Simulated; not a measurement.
# Cs and OH on Nb(110), hollow start, 2x2 cell: work function, bands and core levels, part 4 of 4

Wanted: core-level shifts and unfolded surface bands for Cs and OH on Nb(110), hollow start, 2x2 cell. Spin–orbit coupling is left out of the bands throughout.

DFT, PBE, plane-wave PAW, default files, scalar-relativistic.

So far, work function, upper face (eV): step 2 (the clean face) 4.48; step 3 (relaxing the atoms) 1.92.

### 4. Bands by layer (continued)

Sums over each group's atoms; left-over states aren't shared out by site; the window's lower edge cuts through Nb 4p, whose entries are artefacts of the cut. Site centres, by row:

| group | element | shell | occupied states | centre of occupied part (eV) | centre up to the window's top (eV) |
| --- | --- | --- | --- | --- | --- |
| adsorbate | Cs | 5s | 1.983 | -23.59 | -23.59 |
| adsorbate | Cs | 6s | 0.6706 | -1.034 | -0.1601 |
| adsorbate | Cs | 5p | 5.944 | -10.43 | -10.43 |
| adsorbate | H | 1s | 0.6245 | -14.62 | -10.03 |
| adsorbate | O | 2s | 1.65 | -20.12 | -19.17 |
| adsorbate | O | 2p | 4.949 | -6.886 | -6.683 |
| layer 1 | Nb | 5s | 2.842 | -3.33 | -2.531 |
| layer 1 | Nb | 4p | 1.284 | -29.9 | -29.9 |
| layer 1 | Nb | 4d | 16.81 | -1.835 | -1.232 |
| layer 2 | Nb | 5s | 2.67 | -3.121 | -2.726 |
| layer 2 | Nb | 4p | 8.122 | -29.86 | -29.86 |
| layer 2 | Nb | 4d | 16.68 | -1.745 | -1.337 |
| layer 3 | Nb | 5s | 2.702 | -3.088 | -2.701 |
| layer 3 | Nb | 4p | 7.24 | -29.87 | -29.87 |
| layer 3 | Nb | 4d | 16.67 | -1.718 | -1.314 |
| other layers | Nb | 5s | 2.987 | -2.505 | -1.819 |
| other layers | Nb | 4p | 1.11 | -29.93 | -29.93 |
| other layers | Nb | 4d | 16.82 | -1.427 | -0.8831 |

Shapes are the site's partial DOS without matrix elements, which overweights lines from ligand s bands. Emission peaks, by row:

| line | energy (eV) | height (%) |
| --- | --- | --- |
| O K | -9.6 | 37.34 |
| O K | -6.05 | 100 |
| O K, E along x | -6.15 | 154.4 |
| O K, E along y | -5.95 | 155.4 |
| O K, E along z | -9.6 | 109.7 |
| Nb L-beta2 | -1.25 | 100 |

Recipe: projected DOS times atomic cross section and asymmetry factor (linear light, 0° from the polarisation), occupied states only, Fermi edge at 300 K, a Lorentzian width of 0.2 eV growing by 0.05 eV per eV of binding energy, and a resolution of 0.45 eV. Each atom is damped by exp[−depth/(λ cos θ)], θ = 45° from the normal, λ from the universal curve. Curves are cut 10 eV under the photon energy, above any shell that the free atom's threshold puts out of reach, or at the lower edge of the window: 11.2 eV at 21.2 eV, 30 eV at 40.8 eV, 30 eV at 1253.6 eV, 30 eV at 1486.7 eV and 30 eV at 8047.8 eV. A star in tables and legends marks shells that hold the states left over by the projection (0.8 % of the filled ones), a stand-in for orbitals that the files don't project on. Matrix elements of the solid and inelastic losses aren't modelled, nor non-dipole terms, which matter above 3 keV.

How the area divides among the shells (%):

| shell | 21.2 eV | 40.8 eV | 1253.6 eV | 1486.7 eV | 8047.8 eV |
| --- | --- | --- | --- | --- | --- |
| Cs 5s | 0.0 | 0.3 | 4.5 | 4.9 | 16.0 |
| Cs 5p | 21.4 | 8.1 | 11.5 | 12.6 | 22.5 |
| O 2s | 0.0 | 3.3 | 3.3 | 3.1 | 2.0 |
| O 2p | 7.5 | 30.4 | 0.4 | 0.3 | 0.0 |
| Nb 5s | 0.1 | 0.3 | 2.8 | 3.1 | 10.8 |
| Nb 4p | 0.0 | 6.2 | 28.2 | 30.6 | 38.8 |
| Nb 4d | 70.3 | 50.4 | 49.0 | 44.9 | 9.3 |

The window's lower edge cuts through Nb 4p, so the shares at energies that reach it are artefacts of the cut.

Cross sections used, in Mb an electron:

| shell | 21.2 eV | 40.8 eV | 1253.6 eV | 1486.7 eV | 8047.8 eV |
| --- | --- | --- | --- | --- | --- |
| Cs 5s | - | 0.043 | 0.0017 | 0.0013 | 5.1e-5 |
| Cs 5p | 4.1 | 0.33 | 0.0015 | 0.0011 | 2.8e-5 |
| O 2s | - | 0.40 | 0.0015 | 9.4e-4 | 7.3e-6 |
| O 2p | 2.7 | 1.6 | 1.2e-4 | 6.3e-5 | 9.4e-8 |
| Nb 5s | 0.024 | 0.027 | 2.7e-4 | 2.0e-4 | 7.0e-6 |
| Nb 4p | - | 0.81 | 0.0037 | 0.0026 | 4.0e-5 |
| Nb 4d | 5.1 | 1.1 | 0.0011 | 6.5e-4 | 1.8e-6 |

Regions along c: top from 15.2 to 22.0 Å, middle from 9.9 to 15.2 Å, bottom from 3.5 to 9.6 Å. The top region begins above the slab's first layer, so it holds the added atoms alone, and the space between regions isn't listed.

The largest force component on a free atom is 0.035 eV/Å, a little over the usual target of 0.03 eV/Å. At the Fermi level the DOS is 22.89 states/eV a cell, and on the broadened curves Nb 4d holds 81 % of the total there.

### 5. Core holes

XPS shifts tell sites apart. Each chosen atom gets a core hole in a self-consistent pass of its own.

input.yaml

```yaml
crystal:
  lattice:
    - [6.62, 0.0, 0.0]
    - [3.31, 4.6810468915, 0.0]
    - [0.0, 0.0, 24.6715703372]
  atoms:
    - { symbol: Cs_h, position: [0.0756881533, -0.1566764121, 0.7310367088] }
    - { symbol: H, position: [0.6946228187, 0.6089740009, 0.6821361454] }
    - { symbol: O_h, position: [0.6926140868, 0.6143718097, 0.6426758965] }
    - { symbol: Nb_h, position: [0.0064647119, -0.0133241881, 0.5818439174] }
    - { symbol: Nb, position: [0.4941916481, 0.0113192114, 0.5875576253] }
    - { symbol: Nb_h, position: [0.0066072298, 0.4994446959, 0.5879975606] }
    - { symbol: Nb, position: [0.4935714073, 0.4994967053, 0.5880098051] }
    - { symbol: Nb, position: [0.7495100357, 0.5008026253, 0.4946887228] }
    - { symbol: Nb, position: [0.2507045908, 0.4984842165, 0.4924747698] }
    - { symbol: Nb, position: [0.7491725642, 2.7161e-05, 0.4938259482] }
    - { symbol: Nb, position: [0.2506203985, 0.0001083558, 0.4938262007] }
    - { symbol: Nb_h, position: [0.0, 0.0, 0.398860847] }
    - { symbol: Nb, position: [0.5, 0.0, 0.398860847] }
    - { symbol: Nb, position: [0.0, 0.5, 0.398860847] }
    - { symbol: Nb, position: [0.5, 0.5, 0.398860847] }
    - { symbol: Nb, position: [0.75, 0.5, 0.303993621] }
    - { symbol: Nb, position: [0.25, 0.5, 0.303993621] }
    - { symbol: Nb, position: [0.75, 0.0, 0.303993621] }
    - { symbol: Nb, position: [0.25, 0.0, 0.303993621] }
kpoints:
  mp_grid: { grid: [8, 8, 1] }
scf:
  occupations: { method: fermi_dirac, width: 0.05 }
  n_extra_bands: 15
hamiltonian:
  xc: pbe
  pseudopotentials: { kind: paw }
output:
  forces: true
  write_potential: true
  volumetric_format: []
  core_levels:
    shells: { Cs_h: "3d", O_h: "1s", Nb_h: "3d" }
    counted_from: fermi_level
    add_spin: always
efield:
  axis: 3
  dipole_correction: true
```

The run is started by

```
dft run input.yaml --threads 8 --pin off --max-ram 20480MiB --backend cpu --events-out ev --progress --plain --runs-dir out
```

Numbers of over 12 decimals in the logs are rounded to 6 here.

Output:

```text
[...]
Crystal: 19 atoms, lattice volume = 764.536 Å³
Basis set: ecut = 420 eV, 14975 PW (Γ), exchange–correlation on 90×80×360 points (8 copies of the dense FFT grid, shifted against one another)
Bands: 127, of which v1, the nominal top of the filled ones, is band 112 counted from 1 (111 counted from 0)
Symmetry: 1 space group operations
[...]
k-points: 34 of 64 (time reversal used)
[...]
SCF iter   1: F=—  HF=-79085.311378 eV  |F-HF|=—  |Δ(HF+E_count)|=         —  Δρ=9.09e-3  dr2=1.34e1  ethr=1.77e-3  p=0.447 e·Å  D=1.06e-1 V/Å  ΔV_dip=-2.61 eV  dr2_dipole=7.17e-2  V_vac-E_F(+/−)=2.30/4.91 eV  ⟨swp⟩=12.3  Hψ=22138  notcnv=0  defer=5
[...]
SCF iter  10: F=-79084.907443 eV  HF=-79084.907443 eV  |F-HF|=1.94e-8  |Δ(HF+E_count)|=   2.26e-8  Δρ=7.88e-7  dr2=3.29e-8  ethr=4.46e-11  p=0.445 e·Å  D=1.05e-1 V/Å  ΔV_dip=-2.60 eV  dr2_dipole=8.72e-10  V_vac-E_F(+/−)=1.93/4.53 eV  ⟨swp⟩=14.6  Hψ=33475  notcnv=0
[...]
SCF 1 converged in 10 iterations: F = -79084.907443 eV  dr2 = 3.29e-8
[...]
── core hole 1/5: 3d of Cs_h 0 ──
── 3d of Cs_h 0: 725.716 eV over the cell without the hole, in 23 iterations ──
── core hole 2/5: 1s of O_h 2 ──
── 1s of O_h 2: 531.205 eV over the cell without the hole, in 26 iterations ──
── core hole 3/5: 3d of Nb_h 3 ──
── 3d of Nb_h 3: 201.483 eV over the cell without the hole, in 26 iterations ──
── core hole 4/5: 3d of Nb_h 5 ──
── 3d of Nb_h 5: 201.754 eV over the cell without the hole, in 24 iterations ──
── core hole 5/5: 3d of Nb_h 11 ──
── 3d of Nb_h 11: 201.414 eV over the cell without the hole, in 21 iterations ──
SCF converged after 10 iterations
Free energy (F): -79084.907443 eV
[...]
Internal energy: -79084.718657 eV  (E = F + TS)
E sigma→0 (E₀):  -79084.813050 eV
Entropy (-TS):   -0.188786 eV (-9.936 meV/atom)
Fermi energy:    5.743762 eV
Dipole field:    D = 0.105289 V/Å  (p = 0.444857 e·Å, saw-weighted, corrected)
Work function:   Φ+ = 1.9336 eV (in doubt: plateau slope 1.6e-2 eV/Å)   Φ− = 4.5340 eV
[...]
--- Forces (eV/Å), atoms counted from 1 ---
  atom   1  Cs_h     0.00105625    -0.00066490     0.00206758
  atom   2  H        0.00029362    -0.00053041    -0.01573721
  atom   3  O_h      0.00123230     0.01272561     0.01264567
  atom   4  Nb_h     0.00165921     0.00759022    -0.01466143
  atom   5  Nb      -0.00047521     0.00480636     0.03514976
  atom   6  Nb_h    -0.02364183    -0.01083396    -0.00731604
  atom   7  Nb       0.02251993    -0.01000464    -0.01003618
  atom   8  Nb       0.00036455     0.00036675    -0.00736028
  atom   9  Nb      -0.00048710    -0.00520391     0.01162862
  atom  10  Nb       0.00606207     0.00419957     0.00258256
  atom  11  Nb      -0.00719386     0.00103702     0.00335942
  atom  12  Nb_h    -0.00014792     0.02027407    -0.38714830
  atom  13  Nb      -0.00048550     0.04421404    -0.29137888
  atom  14  Nb      -0.00271632    -0.02850583    -0.46270454
  atom  15  Nb       0.00154189    -0.02816733    -0.46276437
  atom  16  Nb       0.00019276    -0.00466532     0.44219511
  atom  17  Nb       0.00023982     0.00197947     0.41468286
  atom  18  Nb       0.01590067    -0.00437364     0.36728665
  atom  19  Nb      -0.01591529    -0.00423780     0.36695915
  max |Σ_I F_I| component: 5.50e-4 eV/Å
--- Band table (eV; the first three rows and the last of 34) ---
  k-point 0: bands = [... 108 lower, 5.8471, 5.8713, 5.9814, 6.0072, 6.0900, 6.4010, 6.4445, 6.9055, ... 11 higher]
  k-point 1: bands = [... 108 lower, 5.7950, 5.9492, 5.9661, 6.0049, 6.0054, 6.3004, 6.3235, 6.7399, ... 11 higher]
  k-point 2: bands = [... 108 lower, 5.7131, 5.7896, 5.8303, 5.8432, 5.9691, 6.0971, 6.1509, 6.2209, ... 11 higher]
  k-point 33: bands = [... 108 lower, 5.3362, 5.3891, 5.4105, 5.4389, 5.4844, 5.7386, 5.7821, 5.9582, ... 11 higher]
--- Core levels from the Fermi level (as output.core_levels.counted_from types it; a hole's nearest image at 5.7 Å) ---
  the holes have spin, as output.core_levels.add_spin types it
  atom         alike  shell      binding/eV   shift/eV difference/eV images/eV   SCF
  Cs_h 0           1     3d         725.716     +0.000       725.716         –    23
  O_h 2            1     1s         531.205     +0.000       531.205         –    26
  Nb_h 3           1     3d         201.483     +0.000       201.483         –    26
  Nb_h 5           1     3d         201.754     +0.271       201.754         –    24
  Nb_h 11          1     3d         201.414     -0.069       201.414         –    21
  the dataset of Cs_h with a 3d hole: scattering error 0.006 eV; free atom: scalar-relativistic, large and small components
  the two lines of Cs_h's 3d: 3d3/2 +8.338 eV and 3d5/2 -5.559 eV off its levels, 2 : 3 in strength
  the dataset of O_h with a 1s hole: scattering error 0.001 eV (0.001 eV in the local channel); free atom: scalar-relativistic, large and small components
  the dataset of Nb_h with a 3d hole: scattering error 0.003 eV; free atom: scalar-relativistic, large and small components
  the two lines of Nb_h's 3d: 3d3/2 +1.656 eV and 3d5/2 -1.104 eV off its levels, 2 : 3 in strength
```

Run time: 9.9 min. Hardware: 8 threads of AMD EPYC 9B45 (Zen 5), shared host; peak memory 6.8 GiB; 77 min of CPU time.

Each level is the free energy with the hole less that without it. The electron goes to the Fermi level, so the difference is a binding energy from E_F. The hole's nearest image is 5.7 Å away.

| atom | region | shell | level (eV) | shift (eV) | j lines (eV) | doubts |
| --- | --- | --- | --- | --- | --- | --- |
| Cs1 | adsorbate | 3d | 725.72 | - | 734.05 / 720.16 | - |
| O3 | adsorbate | 1s | 531.20 | - | - | - |
| Nb4 | layer 1 | 3d | 201.48 | +0.07 | 203.14 / 200.38 | - |
| Nb6 | layer 1 | 3d | 201.75 | +0.34 | 203.41 / 200.65 | - |
| Nb12 | layer 3 | 3d | 201.41 | +0.00 | 203.07 / 200.31 | - |

Levels of p, d and f shells are means over their two j lines, weighted by degeneracy; the splitting comes from the atom's own solve. Shifts count from the last listed atom of each element.

The Nb 3d lines of the listed atoms alone (other atoms of the cell aren't counted), as Gaussians 0.8 eV wide, no depth weighting. Table of intensity by Nb 3d level; read off at these points:

| Nb 3d level (eV) | intensity (%) |
| --- | --- |
| 199.000 | 0.0320 |
| 199.250 | 0.438 |
| 199.500 | 3.54 |
| 199.750 | 17.1 |
| 200.000 | 49.6 |
| 200.250 | 88.2 |
| 200.443 | 100.0 |
| 200.500 | 98.6 |
| 200.750 | 70.8 |
| 201.000 | 33.0 |
| 201.250 | 9.84 |
| 201.500 | 1.84 |
| 201.750 | 0.228 |
| 202.000 | 0.277 |
| 202.250 | 2.19 |
| 202.500 | 10.8 |
| 202.750 | 31.9 |
| 203.000 | 57.9 |
| 203.200 | 66.7 |
| 203.250 | 66.0 |
| 203.500 | 48.3 |
| 203.750 | 22.9 |
| 204.000 | 6.98 |
| 204.250 | 1.33 |
| 204.500 | 0.154 |
| 204.750 | 0.0108 |

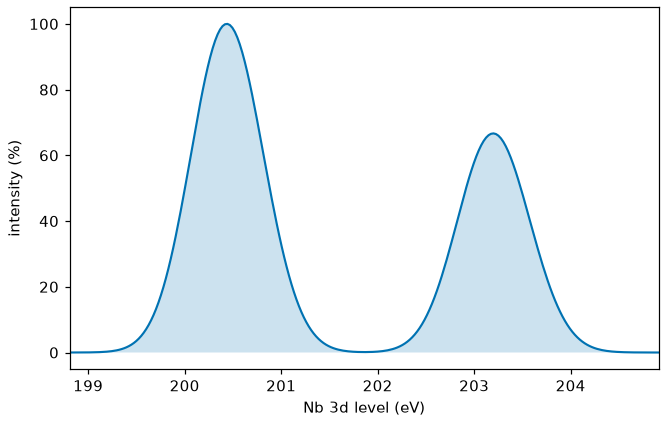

Intensity against Nb 3d level.

### 6. Other settings

This step: DFT, PBE, plane-wave PAW, default files, scalar-relativistic; changed: scf.occupations.method = "gaussian", scf.occupations.width = 0.005, crystal.symmetry = {"detect": false}.

Some settings are changed to see whether the read-outs move.

input.yaml

```yaml
crystal:
  lattice:
    - [6.62, 0.0, 0.0]
    - [3.31, 4.6810468915, 0.0]
    - [0.0, 0.0, 24.6715703372]
  atoms:
    - { symbol: Cs, position: [0.0756881533, -0.1566764121, 0.7310367088] }
    - { symbol: H, position: [0.6946228187, 0.6089740009, 0.6821361454] }
    - { symbol: O, position: [0.6926140868, 0.6143718097, 0.6426758965] }
    - { symbol: Nb, position: [0.0064647119, -0.0133241881, 0.5818439174] }
    - { symbol: Nb, position: [0.4941916481, 0.0113192114, 0.5875576253] }
    - { symbol: Nb, position: [0.0066072298, 0.4994446959, 0.5879975606] }
    - { symbol: Nb, position: [0.4935714073, 0.4994967053, 0.5880098051] }
    - { symbol: Nb, position: [0.7495100357, 0.5008026253, 0.4946887228] }
    - { symbol: Nb, position: [0.2507045908, 0.4984842165, 0.4924747698] }
    - { symbol: Nb, position: [0.7491725642, 2.7161e-05, 0.4938259482] }
    - { symbol: Nb, position: [0.2506203985, 0.0001083558, 0.4938262007] }
    - { symbol: Nb, position: [0.0, 0.0, 0.398860847] }
    - { symbol: Nb, position: [0.5, 0.0, 0.398860847] }
    - { symbol: Nb, position: [0.0, 0.5, 0.398860847] }
    - { symbol: Nb, position: [0.5, 0.5, 0.398860847] }
    - { symbol: Nb, position: [0.75, 0.5, 0.303993621] }
    - { symbol: Nb, position: [0.25, 0.5, 0.303993621] }
    - { symbol: Nb, position: [0.75, 0.0, 0.303993621] }
    - { symbol: Nb, position: [0.25, 0.0, 0.303993621] }
  symmetry: { detect: false }
kpoints:
  mp_grid: { grid: [8, 8, 1] }
scf:
  occupations: { method: gaussian, width: 0.005 }
  n_extra_bands: 23
hamiltonian:
  xc: pbe
  pseudopotentials: { kind: paw }
output:
  forces: true
  write_potential: true
  volumetric_format: []
  dos:
    projected:
      site_lists:
        adsorbate: [0, 1, 2]
        layer_1: [3, 4, 5, 6]
        layer_2: [7, 8, 9, 10]
        layer_3: [11, 12, 13, 14]
        other_layers: [15, 16, 17, 18]
    de: 0.05
    e_range: [-30, 12]
    method: { smearing: { sigma: 0.15, scheme: gaussian } }
efield:
  axis: 3
  dipole_correction: true
```

Output:

```text
[...]
Crystal: 19 atoms, lattice volume = 764.536 Å³
Basis set: ecut = 420 eV, 14975 PW (Γ), exchange–correlation on 90×80×360 points (8 copies of the dense FFT grid, shifted against one another)
Bands: 135, of which v1, the nominal top of the filled ones, is band 112 counted from 1 (111 counted from 0)
Symmetry: 1 space group operations
k-points: 34 of 64 (time reversal used)
[...]
SCF iter   1: F=—  HF=-79085.226840 eV  |F-HF|=—  |Δ(HF+E_count)|=         —  Δρ=9.13e-3  dr2=1.34e1  ethr=1.77e-3  p=0.447 e·Å  D=1.06e-1 V/Å  ΔV_dip=-2.61 eV  dr2_dipole=6.98e-2  V_vac-E_F(+/−)=2.30/4.91 eV  ⟨swp⟩=9.5  Hψ=21150  notcnv=0  defer=224
[...]
SCF iter  12: F=-79084.812611 eV  HF=-79084.812611 eV  |F-HF|=1.32e-8  |Δ(HF+E_count)|=  5.82e-10  Δρ=8.10e-7  dr2=1.71e-8  ethr=4.46e-11  p=0.436 e·Å  D=1.03e-1 V/Å  ΔV_dip=-2.55 eV  dr2_dipole=6.89e-13  V_vac-E_F(+/−)=1.97/4.52 eV  ⟨swp⟩=35.5  Hψ=41615  notcnv=0
[...]
SCF 1 converged in 12 iterations: F = -79084.812611 eV  dr2 = 1.71e-8
[...]
SCF converged after 12 iterations
Free energy (F): -79084.812611 eV
[...]
Internal energy: -79084.812082 eV  (E = F + TS)
E sigma→0 (E₀):  -79084.812347 eV
Entropy (-TS):   -0.000529 eV (-0.028 meV/atom)
Fermi energy:    5.735868 eV
Dipole field:    D = 0.103267 V/Å  (p = 0.436313 e·Å, saw-weighted, corrected)
Work function:   Φ+ = 1.9745 eV (in doubt: plateau slope 1.6e-2 eV/Å)   Φ− = 4.5249 eV
[...]
--- Forces (eV/Å), atoms counted from 1 ---
  atom   1  Cs     0.00104419    -0.00128041     0.01461530
  atom   2  H      0.00027850    -0.00258796     0.00049166
  atom   3  O      0.00113231     0.01008612    -0.00647071
  atom   4  Nb     0.00166019     0.01293115    -0.02465743
  atom   5  Nb    -0.00058769    -0.00384503     0.00646019
  atom   6  Nb    -0.03323673    -0.00732145    -0.00716443
  atom   7  Nb     0.03238118    -0.00678014    -0.00944540
  atom   8  Nb     0.00034002    -0.01404380    -0.03492784
  atom   9  Nb    -0.00043484    -0.01566765    -0.01300759
  atom  10  Nb    -0.00010024     0.01117855     0.00471856
  atom  11  Nb    -0.00099972     0.00810026     0.00531540
  atom  12  Nb    -0.00024243     0.01584256    -0.38909944
  atom  13  Nb    -0.00057119     0.05290855    -0.29637440
  atom  14  Nb     0.01480965    -0.02532387    -0.45303818
  atom  15  Nb    -0.01593457    -0.02484327    -0.45348240
  atom  16  Nb     0.00013245    -0.01139015     0.46381863
  atom  17  Nb     0.00046476     0.01016424     0.42323480
  atom  18  Nb     0.00592110    -0.00414277     0.38428214
  atom  19  Nb    -0.00605691    -0.00399615     0.38428711
  max |Σ_I F_I| component: 4.44e-4 eV/Å
--- Band table (eV; the first three rows and the last of 34) ---
  k-point 0: bands = [... 108 lower, 5.8364, 5.8601, 5.9696, 5.9970, 6.0803, 6.3914, 6.4400, 6.9124, ... 19 higher]
  k-point 1: bands = [... 108 lower, 5.7862, 5.9371, 5.9544, 5.9941, 5.9953, 6.2935, 6.3139, 6.7342, ... 19 higher]
  k-point 2: bands = [... 108 lower, 5.7013, 5.7790, 5.8176, 5.8321, 5.9654, 6.0856, 6.1443, 6.2093, ... 19 higher]
  k-point 33: bands = [... 108 lower, 5.3248, 5.3766, 5.3987, 5.4268, 5.4734, 5.7273, 5.7705, 5.9419, ... 19 higher]
```

Wall time 28 s (8 threads); peak memory 5.2 GiB.

Numbers from this step:

```
free energy               : -79084.8126 eV
energy at zero smearing   : -79084.8123 eV
smearing term TS          : 5.29e-4 eV
Fermi energy              : 5.736 eV
DOS at the Fermi level    : 22.91 states/eV/cell
work function, upper face : 1.974 eV
work function, lower face : 4.525 eV
```

Side by side:

| quantity | this run | base run | difference |
| --- | --- | --- | --- |
| work function, upper face (eV) | 1.974 | 1.9335 | 0.0405 |
| work function, lower face (eV) | 4.5248 | 4.5337 | -0.00890 |
| DOS at the Fermi level (states/eV/cell) | 22.915 | 22.891 | 0.0236 |

The two runs differ clearly in the work function, upper face: 1.97 eV against 1.93 eV.

The work function move by 0.04 eV at most against the base run, so this change doesn't matter for them.

### 7. Outcome

| Quantity | Value |
| --- | --- |
| work function | 1.93 eV (other face 4.53 eV) |
| change from the clean face | -2.55 eV |
| Nb 4d centre of the filled part above −10 eV, from the plotted curve, layer 1 | -1.70 eV |
| Nb 4d centre of the filled part above −10 eV, from the plotted curve, layer 3 | -1.69 eV |
| Nb core shifts among the listed atoms, from the last listed one | +0.00 to +0.34 eV |

In words: The Fermi level of Cs and OH on Nb(110), hollow start, 2x2 cell lies 1.93 eV (other face 4.53 eV) below the vacuum, a change of -2.55 eV from the clean face. The sign fits the charge transfer: Cs is less electronegative than the metal and gives charge to it, a dipole that lowers the barrier. Only the strongest levels a point were stored, too few to count surface states. After relaxation O3 stands 1.39 Å above the top layer, bonded to 3 Nb atoms at 2.23 to 2.30 Å. The bare lower face differs from the lower face of the clean 1×1 slab by 0.00 eV, a measure of the error from mesh and slab. Core shifts: Nb +0.00 to +0.34 eV. Among the sites run, the most bound Nb 3d level is that of Nb6 (layer 1), bonded to 10 Nb and 1 O; the least bound, 0.34 eV shallower, that of Nb12 (layer 3), bonded to 14 Nb. At 21.2 eV the valence spectrum has its highest listed peaks within 10.8 eV at 1.2 eV (Nb 4d), 2.4 eV (Nb 4d) and 10.4 eV (Cs 5p). At 1486.7 eV the valence spectrum has its highest listed peaks within 13 eV at 1.2 eV (Nb 4d), 2.4 eV (Nb 4d) and 10.4 eV (Cs 5p). The shell named is the one with most of the intensity, cross sections included, not always the one with most states there. In the main run, from 1486.7 eV towards hard X-rays the Cs 5s share grows by 11 points, as its cross section falls more slowly with photon energy than those of the shells it gains on. The run has no spin polarisation and ends without a clear gap; magnetic or distorted states weren't searched for. The window's lower edge cuts through the Nb 4p line, so its counts, centres and shares of the area are artefacts of the cut. Spin–orbit coupling is left out, which matters for the heavy atoms here. The slab's own atoms span 7.0 Å, so bulk bands appear as a few quantum-well levels, and states of the two faces can mix. The program warns of density or levels in the vacuum in some of these runs, so vacuum levels and energy differences can be a little off.

[Logs are printed without paths, hosts, clocks, repeated set-up lines and the standing remarks that a program may print on its own settings, such as how far it seeks lower states.]

[Hosts, paths, dates, database ids (printed as entryN), source tags and the programs' standing remarks are cut or masked in the printed files.]

[Maps of the electrostatic potential energy from the program leave out the sawtooth potential of an applied field or a dipole correction, so their vacuum need not be flat; work functions include it.]
